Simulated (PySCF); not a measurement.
## Run report: OsO4, single-point calculation

OsO4, computed with SCS-MP2/def2-SVP, RHF, core potentials def2-svp (PySCF 2.14.0).

A bond length was changed on purpose from its optimised value.

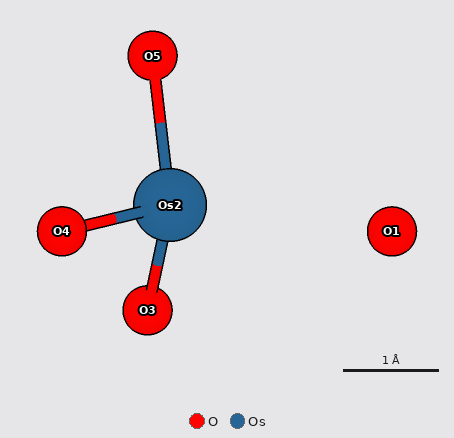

Fig. 1: The structure (ball-and-stick view, seen at a tilt; atoms are numbered from 1 in the order of the input). Sticks mark near contacts. Bond lengths as drawn: O–Os 1.69 Å.

### Summary

- outcome: converged
- total energy: −389.899917 hartree
- SCF energy: −388.689767 hartree
- correlation energy: −1.210150 hartree
- basis functions: 88
- HOMO of the SCF reference: −12.54 eV
- LUMO of the SCF reference: −1.48 eV
- hardware: 1 thread of Arm Neoverse V1, 24 GiB of memory available, shared host
- wall time: 2.7 s
- peak memory: 0.23 GiB

### Input file (run.py)
```python
from pyscf import gto, mp

system = gto.Mole()
system.atom = 'input.xyz'
system.ecp = {'Os': 'def2-svp'}
system.spin = 0
system.max_memory = 1860
system.basis = 'def2-svp'
system.verbose = 3
system.build()

mf = system.RHF()
mf.conv_tol = 1e-10
mf.kernel()
if not mf.converged:
    mf = mf.newton().run(mf.mo_coeff, mf.mo_occ)

pt = mp.MP2(mf, frozen=4).run()
energy = mf.e_tot + 1.2 * pt.e_corr_os + pt.e_corr_ss / 3
print('E = %.10f Eh' % energy)
```

### File input.xyz
```
5

O     -1.337706    -0.202631     2.144706
Os     0.000000     0.000000     0.000000
O      1.432030    -0.887020     0.143110
O     -0.909910    -0.603230    -1.290800
O      0.369690     1.625340    -0.282130
```

Command:
```bash
OMP_NUM_THREADS=1 python run.py
```

### The program's output
```
converged SCF energy = -388.689767152508
E(RMP2) = -389.987972486257  E_corr = -1.29820533374976
E(SCS-RMP2) = -389.899916953947  E_corr = -1.21014980143937
E = -389.8999169539 Eh
```

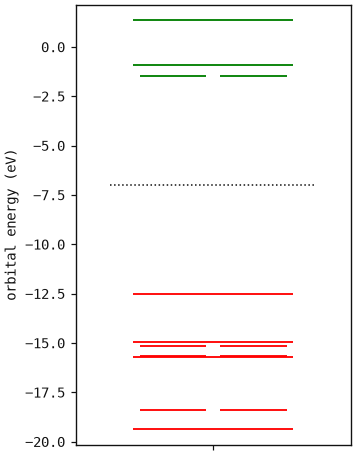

Fig. 2: Orbital energies near the frontier (SCF reference); the dotted line parts filled from empty levels, and levels within 0.02 eV of each other stand side by side. Highest filled −12.54 eV, lowest empty −1.48 eV, 11.06 eV apart.
